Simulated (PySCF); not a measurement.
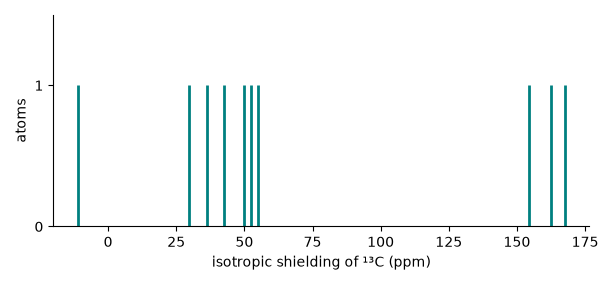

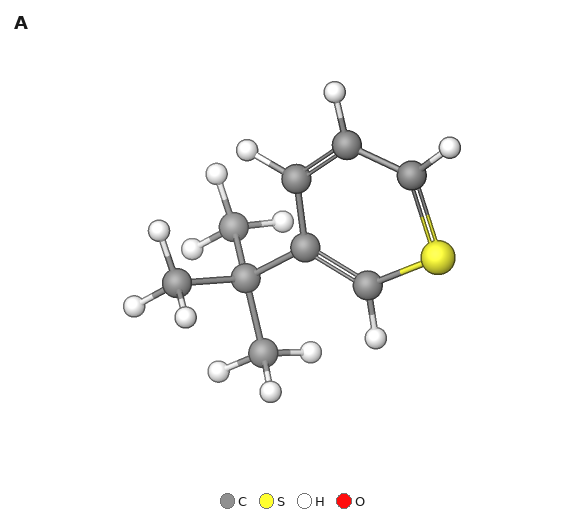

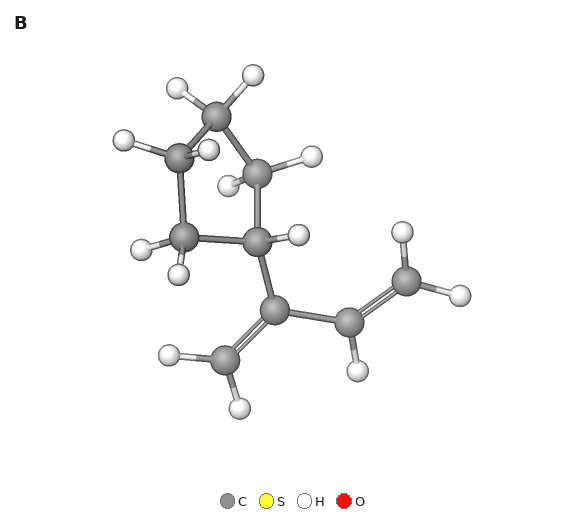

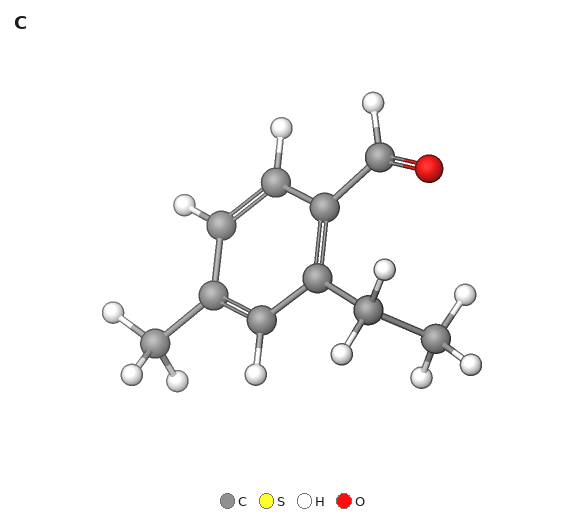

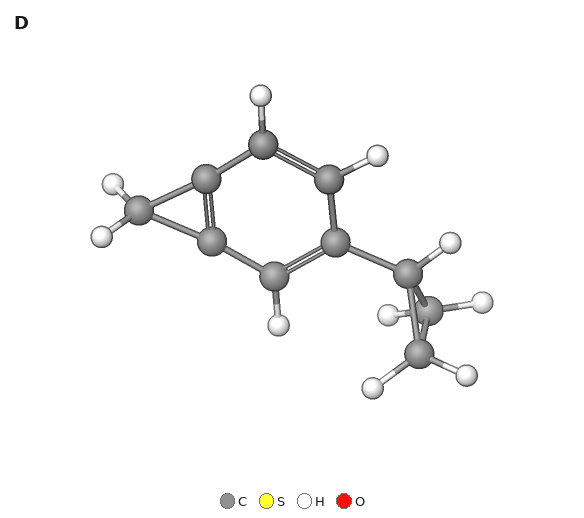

The sticks are computed shieldings of one of the molecules, for one fixed geometry (GFN2-xTB) with near-equal lines merged to their mean. Low shielding means a high chemical shift. Method: GIAO PBE0/pcSseg-1 NMR shielding, non-relativistic, gas phase (PySCF 2.14.0).

Which molecule gives this pattern?

C, `CCc1cc(C)ccc1C=O`. Its 10 C atoms give lines at −11.2, 29.8, 36.2, 42.7, 49.9, 52.5, 55.2, 154.6, 162.6, 167.6 ppm.

Timing: 4 timed runs behind this (PBE0/pcSseg-1 NMR shielding; inputs of 20 to 23 atoms) took 44 to 59 s of wall time each, on one thread (processor not recorded).
